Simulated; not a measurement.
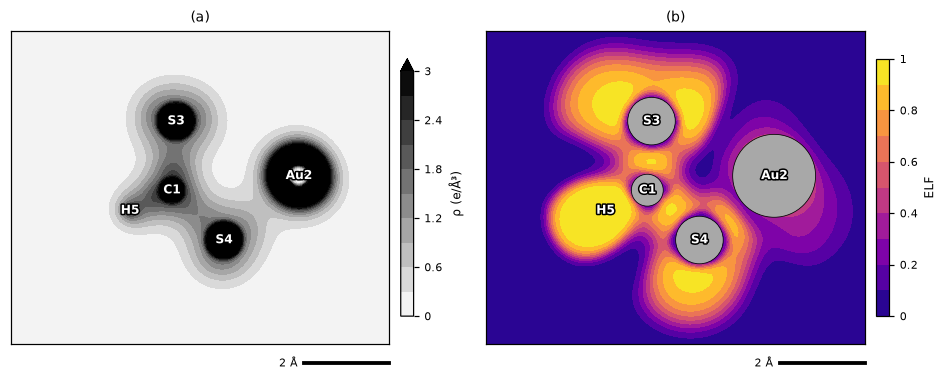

The picture shows: CHAuS2 (SMILES S=C[S][Au]). (a) electron density; (b) ELF on the molecular plane. Grey discs cover the atomic cores in the ELF map.

Geometry: PBE0-D3(BJ)/def2-SVP; core potentials replace the inner electrons of Au.

These are results of isolated molecule in a Gaussian basis; Kohn-Sham density functional theory, functional PBE0, not measurements.

```yaml
atoms:
  - { symbol: C, position_ang: [-2.0844, -0.4792, 0.8559] }
  - { symbol: Au, position_ang: [-2.4451, -3.2624, 1.9582] }
  - { symbol: S, position_ang: [-0.7311, -0.6003, 1.7645] }
  - { symbol: S, position_ang: [-3.3425, -1.5992, 0.6003] }
  - { symbol: H, position_ang: [-2.2752, 0.4512, 0.2911] }
```

**What does the map show?**

- Atoms in the plane: C, Au, S and H.
- C–S (1.63 Å): the density is about 1.6 e/Å³ at the midpoint; the ELF peaks at about 0.90 between the atoms; a covalent bond.
- Au–S (2.33 Å): ρ is about 0.7 e/Å³ halfway; the ELF peaks at about 0.80 in the valence shell of S, 0.8 Å from its nucleus, and is about 0.40 at the midpoint.
- C–H (1.11 Å): ρ is about 2 e/Å³ halfway; the ELF climbs to about 1 towards the hydrogen, as it does in any bond to H: a covalent bond by its length.
- C–S (1.70 Å): ρ at the midpoint is about 1.5 e/Å³; the ELF peaks at about 0.90 between the atoms (a covalent bond).
- The ELF also peaks beside S3, away from the bonds: lone-pair regions.

The run behind this (5 atoms in its input) took 5.4 s on 2 threads of Intel Xeon at 2.7 GHz. The command was `dft run input.yaml --threads 2 --pin off --max-ram 4350MiB --events-out events.jsonl --progress --plain --runs-dir runs`. The host was shared, and the program was a development build.
